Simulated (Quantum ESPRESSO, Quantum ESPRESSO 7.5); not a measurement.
## MgS, zinc blende or diamond type, strained in the (001) plane, stepped through biaxial strain in the plane

Wanted: a table for MgS, zinc blende or diamond type, strained in the (001) plane against biaxial strain in the plane, and what can be fitted to it.

Method: plane-wave DFT, PBE, GBRV ultrasoft pseudopotentials, in Quantum ESPRESSO 7.5.

The structure was built from a prototype and need not be the compound's stable phase.

## 1. Starting point

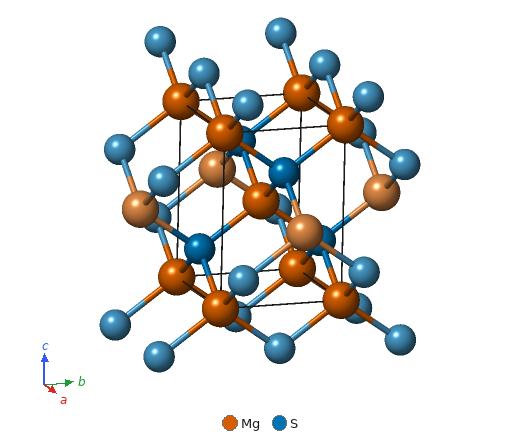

The starting structure, seen from the side, with the c axis up (magnesium orange, sulfur blue). Some periodic images of atoms are drawn too.

Set-up: The cubic cell is relaxed first; each member is held at its strain in the plane while the axis along [001] relaxes. pwcond (ikind = 0) gives the complex bands along [001] at three points across. Fixed occupations.

Members -2, -1, 0, 1 and 2 took the same steps and show in the table alone.

## 2. Variable-cell relaxation of the reference

The bulk crystal is relaxed in cell and atoms; the members are built on its lattice constants.

File ref.vc.in:

```
&control
  prefix = 'ref.vc'
  outdir = './out'
  pseudo_dir = './pseudo'
  nstep = 40
  forc_conv_thr = 0.001
  calculation = 'vc-relax'
/
&system
  ibrav = 0
  nat = 4
  ntyp = 2
  ecutwfc = 50
  ecutrho = 250
  occupations = 'fixed'
/
&electrons
  conv_thr = 1e-10
  mixing_beta = 0.6
  electron_maxstep = 120
/
&ions
/
&cell
  press_conv_thr = 0.2
/
ATOMIC_SPECIES
  Mg  24.3050  mg_pbe_v1.4.uspp.F.UPF
  S   32.0600  s_pbe_v1.4.uspp.F.UPF
CELL_PARAMETERS angstrom
  4.03050865276332 0.00000000000000 0.00000000000000
  0.00000000000000 4.03050865276332 0.00000000000000
  0.00000000000000 0.00000000000000 5.70000000000000
ATOMIC_POSITIONS crystal
  Mg  0.000000000000 0.000000000000 0.000000000000
  S   0.500000000000 0.000000000000 0.250000000000
  Mg  0.500000000000 0.500000000000 0.500000000000
  S   0.000000000000 0.500000000000 0.750000000000
K_POINTS automatic
  6 6 6 0 0 0
```

On the command line:

```bash
$ OMP_NUM_THREADS=1 mpirun -n 4 pw.x -nk 4 -in ref.vc.in > ref.vc.out
```

Log:

```text
Program PWSCF v.7.5 starts
[citation notice left out]

     Parallel version (MPI & OpenMP), running on       4 processor cores
     Number of MPI processes:                 4
     Threads/MPI process:                     1

     MPI processes distributed on     1 nodes
[...]
Current dimensions of program PWSCF are:
     Max number of different atomic species (ntypx) = 10
     Max number of k-points (npk) =  40000
     Max angular momentum in pseudopotentials (lmaxx) =  4
     Found identity + ( -0.5000 -0.5000 -0.5000) symmetry
     This is a supercell, fractional translations are disabled
     Message from routine setup:
     using ibrav=0 with symmetry is DISCOURAGED, use correct ibrav instead

     K-points division:     npool     =       4
     Subspace diagonalization in iterative solution of the eigenvalue problem:
     a serial algorithm will be used

     G-vector sticks info
     --------------------
     sticks:   dense  smooth     PW     G-vecs:    dense   smooth      PW
     Sum        1153     933    277                41751    29925    4871

     Using Slab Decomposition

     bravais-lattice index     =            0
     lattice parameter (alat)  =       7.6166  a.u.
     unit-cell volume          =     624.8722 (a.u.)^3
     number of atoms/cell      =            4
     number of atomic types    =            2
     number of electrons       =        32.00
     number of Kohn-Sham states=           16
     kinetic-energy cutoff     =      50.0000  Ry
     charge density cutoff     =     250.0000  Ry
     scf convergence threshold =      1.0E-10
     mixing beta               =       0.6000
     number of iterations used =            8  plain     mixing
     energy convergence thresh.=      1.0E-04
     force convergence thresh. =      1.0E-03
     press convergence thresh. =      2.0E-01
     Exchange-correlation=  SLA  PW   PBX  PBC
                           (   1   4   3   4   0   0   0)
     nstep                     =           40

     celldm(1)=   7.616557  celldm(2)=   0.000000  celldm(3)=   0.000000
     celldm(4)=   0.000000  celldm(5)=   0.000000  celldm(6)=   0.000000

     crystal axes: (cart. coord. in units of alat)
               a(1) = (   1.000000   0.000000   0.000000 )
               a(2) = (   0.000000   1.000000   0.000000 )
               a(3) = (   0.000000   0.000000   1.414214 )

     reciprocal axes: (cart. coord. in units 2 pi/alat)
               b(1) = (  1.000000  0.000000  0.000000 )
               b(2) = (  0.000000  1.000000  0.000000 )
               b(3) = (  0.000000  0.000000  0.707107 )

     PseudoPot. # 1 for Mg read from file:
     ./pseudo/mg_pbe_v1.4.uspp.F.UPF
     Pseudo is Ultrasoft, Zval = 10.0
     Generated by new atomic code, or converted to UPF format
     Using radial grid of  821 points,  7 beta functions with:
                l(1) =   0
                l(2) =   0
                l(3) =   0
                l(4) =   1
                l(5) =   1
                l(6) =   2
                l(7) =   2
     Q(r) pseudized with  8 coefficients,  rinner =    1.200   1.200   1.200
                                                       1.200   1.200

     PseudoPot. # 2 for S  read from file:
     ./pseudo/s_pbe_v1.4.uspp.F.UPF
     Pseudo is Ultrasoft + core correction, Zval =  6.0
     Generated by new atomic code, or converted to UPF format
     Using radial grid of  907 points,  6 beta functions with:
                l(1) =   0
                l(2) =   0
                l(3) =   1
                l(4) =   1
                l(5) =   2
                l(6) =   2
     Q(r) pseudized with  8 coefficients,  rinner =    1.300   1.300   1.300
                                                       1.300   1.300

     atomic species   valence    mass     pseudopotential
     Mg               10.00    24.30500     Mg( 1.00)
     S                 6.00    32.06000     S ( 1.00)

      8 Sym. Ops. (no inversion) found

   Cartesian axes

     site n.     atom                  positions (alat units)
         1        Mg     tau(   1) = (   0.0000000   0.0000000   0.0000000  )
         2        S      tau(   2) = (   0.5000000   0.0000000   0.3535534  )
         3        Mg     tau(   3) = (   0.5000000   0.5000000   0.7071068  )
         4        S      tau(   4) = (   0.0000000   0.5000000   1.0606602  )

     number of k points=    40
                       cart. coord. in units 2pi/alat
        k(    1) = (   0.0000000   0.0000000   0.0000000), wk =   0.0092593
        k(    2) = (   0.0000000   0.0000000   0.1178511), wk =   0.0185185
        k(    3) = (   0.0000000   0.0000000   0.2357023), wk =   0.0185185
        k(    4) = (   0.0000000   0.0000000  -0.3535534), wk =   0.0092593
        k(    5) = (   0.0000000   0.1666667   0.0000000), wk =   0.0370370
        k(    6) = (   0.0000000   0.1666667   0.1178511), wk =   0.0740741
        k(    7) = (   0.0000000   0.1666667   0.2357023), wk =   0.0740741
        k(    8) = (   0.0000000   0.1666667  -0.3535534), wk =   0.0370370
        k(    9) = (   0.0000000   0.3333333   0.0000000), wk =   0.0370370
        k(   10) = (   0.0000000   0.3333333   0.1178511), wk =   0.0740741
[...]
k(   40) = (  -0.5000000  -0.5000000  -0.3535534), wk =   0.0092593

     Dense  grid:    41751 G-vectors     FFT dimensions: (  40,  40,  60)

     Smooth grid:    29925 G-vectors     FFT dimensions: (  36,  36,  50)

     Estimated max dynamical RAM per process >      81.42 MB

     Estimated total dynamical RAM >     295.08 MB

     Initial potential from superposition of free atoms

     starting charge      31.3995, renormalised to      32.0000
     Starting wfcs are   18 randomized atomic wfcs

     total cpu time spent up to now is        1.3 secs

     per-process dynamical memory:    65.2 Mb

     Self-consistent Calculation

     iteration #  1     ecut=    50.00 Ry     beta= 0.60
     Davidson diagonalization with overlap
     ethr =  1.00E-02,  avg # of iterations =  2.0

     total cpu time spent up to now is        2.2 secs

     total energy              =    -299.13368633 Ry
     estimated scf accuracy    <       0.41150474 Ry

     iteration #  2     ecut=    50.00 Ry     beta= 0.60
[...]
total energy              =    -299.25791484 Ry
     estimated scf accuracy    <       0.04440989 Ry

     iteration #  3     ecut=    50.00 Ry     beta= 0.60
[...]
total energy              =    -299.26249009 Ry
     estimated scf accuracy    <       0.00352646 Ry

[...]
new trust radius        =       0.0017942161 bohr
     new conv_thr            =            1.0E-12 Ry

     new unit-cell volume =    623.81183 a.u.^3 (    92.43938 Ang^3 )
     density =      2.02503 g/cm^3

CELL_PARAMETERS (angstrom)
   4.028292613  -0.000000000   0.000000000
  -0.000000000   4.028292613   0.000000000
   0.000000000   0.000000000   5.696590288

ATOMIC_POSITIONS (crystal)
Mg               0.0000000000        0.0000000000        0.0000000000
S                0.5000000000        0.0000000000        0.2500000259
Mg               0.5000000000        0.5000000000        0.5000000000
S                0.0000000000        0.5000000000        0.7499999741

[...]
NEW-OLD atomic charge density approx. for the potential
     New effective cutoffs (rho, wfc):  250.05   50.06

     total cpu time spent up to now is       24.8 secs

     per-process dynamical memory:    94.4 Mb

     Self-consistent Calculation

     iteration #  1     ecut=    50.00 Ry     beta= 0.60
     Davidson diagonalization with overlap
     ethr =  1.00E-06,  avg # of iterations =  2.0

     Threshold (ethr) on eigenvalues was too large:
     Diagonalizing with lowered threshold

     Davidson diagonalization with overlap
     ethr =  2.41E-10,  avg # of iterations =  4.3

     total cpu time spent up to now is       27.2 secs

     total energy              =    -299.26330937 Ry
     estimated scf accuracy    <       0.00000005 Ry

[...]
iteration #  7     ecut=    50.00 Ry     beta= 0.60
[...]
End of self-consistent calculation

[...]
highest occupied level (ev):     2.8612

!    total energy              =    -299.26330938 Ry
     estimated scf accuracy    <          7.2E-14 Ry

     The total energy is the sum of the following terms:
     one-electron contribution =    -230.74437146 Ry
     hartree contribution      =     116.07382468 Ry
     xc contribution           =     -50.87225484 Ry
     ewald contribution        =    -133.72050776 Ry

     convergence has been achieved in   7 iterations

     Forces acting on atoms (cartesian axes, Ry/au):

     atom    1 type  1   force =     0.00000000    0.00000000    0.00000000
     atom    2 type  2   force =     0.00000000    0.00000000   -0.00000005
     atom    3 type  1   force =     0.00000000    0.00000000    0.00000000
     atom    4 type  2   force =     0.00000000    0.00000000    0.00000005

     Total force =     0.000000     Total SCF correction =     0.000000

     Computing stress (Cartesian axis) and pressure

          total   stress  (Ry/bohr**3)                   (kbar)     P=       -0.41
  -0.00000257  -0.00000000   0.00000000           -0.38       -0.00        0.00
  -0.00000000  -0.00000257   0.00000000           -0.00       -0.38        0.00
   0.00000000   0.00000000  -0.00000315            0.00        0.00       -0.46

     Energy error            =      3.0E-06 Ry
     Gradient error          =      5.3E-08 Ry/Bohr
     Cell gradient error     =      4.6E-01 kbar

     number of scf cycles    =   3
     number of bfgs steps    =   2

     enthalpy           old  =    -299.2633064194 Ry
     enthalpy           new  =    -299.2633093768 Ry

     CASE: enthalpy          _new < enthalpy          _old

     new trust radius        =       0.0013409260 bohr
     new conv_thr            =            1.0E-12 Ry

     new unit-cell volume =    623.35566 a.u.^3 (    92.37178 Ang^3 )
     density =      2.02651 g/cm^3

CELL_PARAMETERS (angstrom)
   4.027360055  -0.000000000   0.000000000
  -0.000000000   4.027360055   0.000000000
   0.000000000   0.000000000   5.695061093

ATOMIC_POSITIONS (crystal)
Mg               0.0000000000        0.0000000000        0.0000000000
S                0.5000000000        0.0000000000        0.2500000115
Mg               0.5000000000        0.5000000000        0.5000000000
S                0.0000000000        0.5000000000        0.7499999885

[...]
NEW-OLD atomic charge density approx. for the potential
     New effective cutoffs (rho, wfc):  250.18   50.09

     total cpu time spent up to now is       34.8 secs

     per-process dynamical memory:    94.4 Mb

[...]
!    total energy              =    -299.26331002 Ry
[...]
Total force =     0.000000     Total SCF correction =     0.000000
[...]
Self-consistent Calculation

     iteration #  1     ecut=    50.00 Ry     beta= 0.60
     Davidson diagonalization with overlap
     ethr =  1.00E-06,  avg # of iterations =  7.6

     total cpu time spent up to now is       46.8 secs

     total energy              =    -299.16852433 Ry
     estimated scf accuracy    <       0.37173372 Ry

[...]
iteration # 12     ecut=    50.00 Ry     beta= 0.60
[...]
End of self-consistent calculation

          k = 0.0000 0.0000 0.0000 (  3705 PWs)   bands (ev):

   -70.9722 -70.9721 -37.7453 -37.7438 -37.7438 -37.7430 -37.7429 -37.7429
    -8.3412  -7.4716   0.1096   1.8611   1.8611   2.8669   2.8669   2.8671

          k = 0.0000 0.0000 0.1180 (  3736 PWs)   bands (ev):

   -70.9722 -70.9721 -37.7451 -37.7438 -37.7438 -37.7432 -37.7430 -37.7430
    -8.2901  -7.5387   0.2353   1.9176   1.9176   2.5258   2.7850   2.7850

          k = 0.0000 0.0000 0.2359 (  3724 PWs)   bands (ev):

   -70.9722 -70.9721 -37.7447 -37.7436 -37.7436 -37.7436 -37.7432 -37.7432
    -8.1460  -7.7141   0.5961   1.8384   2.0781   2.0781   2.5749   2.5749

          k = 0.0000 0.0000-0.3539 (  3752 PWs)   bands (ev):

   -70.9722 -70.9722 -37.7442 -37.7442 -37.7434 -37.7434 -37.7434 -37.7434
    -7.9378  -7.9378   1.1512   1.1512   2.3144   2.3144   2.3144   2.3144

          k = 0.0000 0.1668 0.0000 (  3709 PWs)   bands (ev):

   -70.9722 -70.9721 -37.7451 -37.7440 -37.7437 -37.7433 -37.7431 -37.7430
    -8.2412  -7.4720   0.2650   1.3884   1.9603   2.1529   2.6961   2.8488

          k = 0.0000 0.1668 0.1180 (  3723 PWs)   bands (ev):

   -70.9722 -70.9721 -37.7450 -37.7439 -37.7437 -37.7435 -37.7431 -37.7431
    -8.1946  -7.5293   0.3063   1.5309   1.8179   2.0119   2.7794   2.7797

[...]
highest occupied level (ev):     2.8671

!    total energy              =    -299.26330570 Ry
     estimated scf accuracy    <          5.0E-13 Ry

     The total energy is the sum of the following terms:
     one-electron contribution =    -230.69349018 Ry
     hartree contribution      =     116.05671271 Ry
     xc contribution           =     -50.87340937 Ry
     ewald contribution        =    -133.75311886 Ry

     convergence has been achieved in  12 iterations

     Forces acting on atoms (cartesian axes, Ry/au):

     atom    1 type  1   force =     0.00000000    0.00000000    0.00000000
     atom    2 type  2   force =     0.00000000    0.00000000   -0.00000002
     atom    3 type  1   force =     0.00000000    0.00000000    0.00000000
     atom    4 type  2   force =     0.00000000    0.00000000    0.00000002

     Total force =     0.000000     Total SCF correction =     0.000000
     SCF correction compared to forces is large: reduce conv_thr to get better values

     Computing stress (Cartesian axis) and pressure

          total   stress  (Ry/bohr**3)                   (kbar)     P=       -0.01
   0.00000013   0.00000000   0.00000000            0.02        0.00        0.00
   0.00000000   0.00000013   0.00000000            0.00        0.02        0.00
   0.00000000   0.00000000  -0.00000040            0.00        0.00       -0.06

[...]
=------------------------------------------------------------------------------=
   JOB DONE.
=------------------------------------------------------------------------------=
```

It took 62 s on 4 MPI ranks of Arm Neoverse V1, shared host; peak memory 0.46 GiB.

Little changed from the start: no atom moved by 0.005 Å and no cell edge by 0.1 %.

 The last row is no step: it is a fresh SCF in the final cell with a new plane-wave basis, +0 meV from the row before.

Read from the output:

```
free energy                    : -4071.6847 eV
valence top, on the run's zero : 2.867 eV
```

(Part 1 of 6 ends here.)

[Logs are printed without paths, hosts, clocks, repeated set-up lines and the standing remarks that a program may print on its own settings, such as how far it seeks lower states.]

[Hosts, paths, dates, database ids (printed as entryN), source tags and the programs' standing remarks are cut or masked in the printed files.]

[Maps of the electrostatic potential energy from the unnamed code leave out the sawtooth potential of an applied field or a dipole correction, so their vacuum need not be flat; planar profiles and work functions include it.]
